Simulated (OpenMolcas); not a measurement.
## Predicting a hybrid from its neighbours: CH6FNSi

The species is CH6FNSi (10 atoms), meant as a singlet with charge 0. As SMILES, `CN[SiH2]F`. The shape is that of a PBE0-D4/def2-TZVP optimisation. This is one conformer, not always the lowest.

The HOMO–LUMO gap y, in eV, basis cc-pVDZ; a is the functional's share of exact exchange. Programs: OpenMolcas 26.06.

```
functional     program     a  y (eV)
       PBE  OpenMolcas     0    6.19
    revPBE  OpenMolcas     0    6.25
     B3LYP  OpenMolcas   0.2    7.97
      PBE0  OpenMolcas  0.25       ?
     BHLYP  OpenMolcas   0.5   10.69
```

**Question.** Fit y = c + s·a to the known rows and predict PBE0.

**Answer.** 
1. Means of the 4 rows: a = 0.1750, y = 7.775.
2. Σ(Δa)² = 0.1675, Σ(Δa·Δy) = 1.4965, so the slope is 1.4965/0.1675 = 8.9343.
3. Intercept: 7.775 − (8.9343) × 0.1750 = 6.211. The largest residual of the fit is 0.039.
4. PBE0: 6.211 + (8.9343) × 0.25 = 8.44 eV.

The run gave 8.53 eV, so the prediction is off by -0.09 eV, more than the largest residual. Exact exchange lowers occupied levels and raises empty ones. The rows mix families of semi-local functionals, which the line can't see.

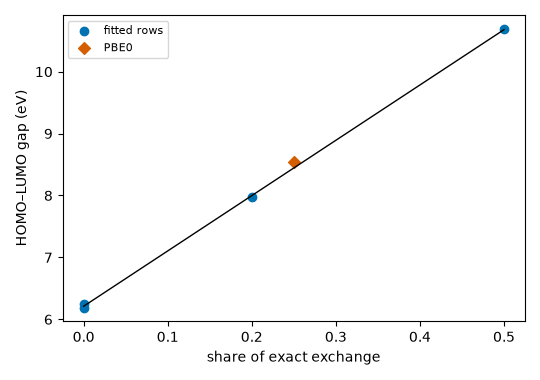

The fitted line, with the withheld row.

Timing: 5 timed runs behind this (inputs of 10 atoms) needed 58 to 68 s of wall time each (median 60 s), on one thread of Intel Xeon Platinum 8259CL (Skylake/Cascade Lake). Launch command of the longest: `pymolcas run.inp > run.log`. The hosts were shared, so the times are rough.
